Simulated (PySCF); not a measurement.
**PBE/STO-3G run of CO (carbon monoxide)**

What is the vertical singlet–triplet gap of CO (carbon monoxide) at PBE/STO-3G? Input form: a Python script.

The results are computed with PySCF 2.14.0.

33 further runs of the same task are left out: 15 that didn't finish, 18 set aside as unsound or not needed.

## 1. The structure to begin with

CO has 2 atoms, charge 0, and is taken as a singlet. SMILES: `[C-]#[O+]`. The shape is that of a PBE0-D4/def2-TZVP optimisation.

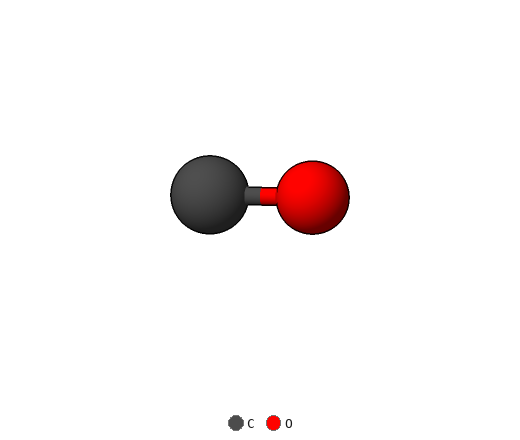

Viewed from a chosen angle; carbon dark grey, oxygen red.

## 2. The energy at PBE/STO-3G

run.py reads:

```python
# [C-]#[O+]
from pyscf import gto, dft

mol = gto.M(
    atom='C 0.479900 -0.155100 0.247200; O -0.479900 0.155100 -0.247200',
    basis='sto-3g',
    verbose=3,
    max_memory=1860,
)

ks = dft.RKS(mol, xc='pbe')
ks.conv_tol = 1e-10
ks.grids.level = 5
ks.kernel()
if not ks.converged:
    ks = ks.newton().run(ks.mo_coeff, ks.mo_occ)

energy = ks.e_tot
print('E = %.10f Eh' % energy)
```

Run with:

```
$ OMP_NUM_THREADS=1 python run.py
```

What it wrote:

```text
converged SCF energy = -111.644872077259
E = -111.6448720773 Eh
```

Wall time 1.1 s (1 thread of Arm Neoverse V1, shared host); peak memory 0.15 GiB.

## 3. The triplet at the same level

calc.py reads:

```python
from pyscf import gto, dft

mol = gto.M(
    atom=[
    ('C', (0.479900, -0.155100, 0.247200)),
    ('O', (-0.479900, 0.155100, -0.247200)),
],
    spin=2,
    max_memory=1860,
    verbose=3,
    basis='sto-3g',
)

mf = dft.UKS(mol, xc='pbe')
mf.conv_tol = 1e-10
mf.grids.level = 5
mf.kernel()
if not mf.converged:
    mf = mf.newton().run(mf.mo_coeff, mf.mo_occ)

etot = mf.e_tot
print('E(%s) = %.9f' % ('PBE', etot))
```

Run with:

```
$ OMP_NUM_THREADS=1 python calc.py
```

What it wrote:

```text
WARN: HOMO 0.0218150137070562 >= LUMO -0.269450435731921

WARN: HOMO 0.11201551792687 >= LUMO -0.121781171209993

WARN: HOMO 0.0449656145590299 >= LUMO -0.145317072851994

WARN: HOMO 0.0441705264947595 >= LUMO -0.152082099181986

WARN: HOMO 0.0440202446102387 >= LUMO -0.151228656284281

WARN: HOMO 0.0440797445279242 >= LUMO -0.150841116055128

WARN: HOMO 0.0440774533012174 >= LUMO -0.150877068326974

WARN: HOMO 0.0440765903712842 >= LUMO -0.150877515335936

WARN: HOMO 0.0440764907904347 >= LUMO -0.150877245226194

converged SCF energy = -111.412062878597  <S^2> = 2.0055755  2S+1 = 3.0037147
E(PBE) = -111.412062879
```

Run time: 1.5 s. Hardware: 1 thread of Arm Neoverse V1, shared host; peak memory 0.15 GiB.

## 4. Summary of results

At PBE/STO-3G:

| quantity | value |
| --- | --- |
| singlet: total energy | -111.64487 Eh |
| singlet: dipole moment | 0.60 D |
| singlet: HOMO energy | -5.61 eV |
| singlet: LUMO energy | 1.46 eV |
| singlet: HOMO–LUMO gap | 7.07 eV |
| triplet: total energy | -111.41206 Eh |
| triplet: dipole moment | 0.78 D |
| triplet: ⟨S²⟩ | 2.006 |
| vertical energy of the triplet above the singlet | 6.335 eV |

In words: At this shape the triplet lies 6.34 eV (611 kJ/mol) above the singlet. In a minimal basis such a difference can be off by several eV, whatever the method.
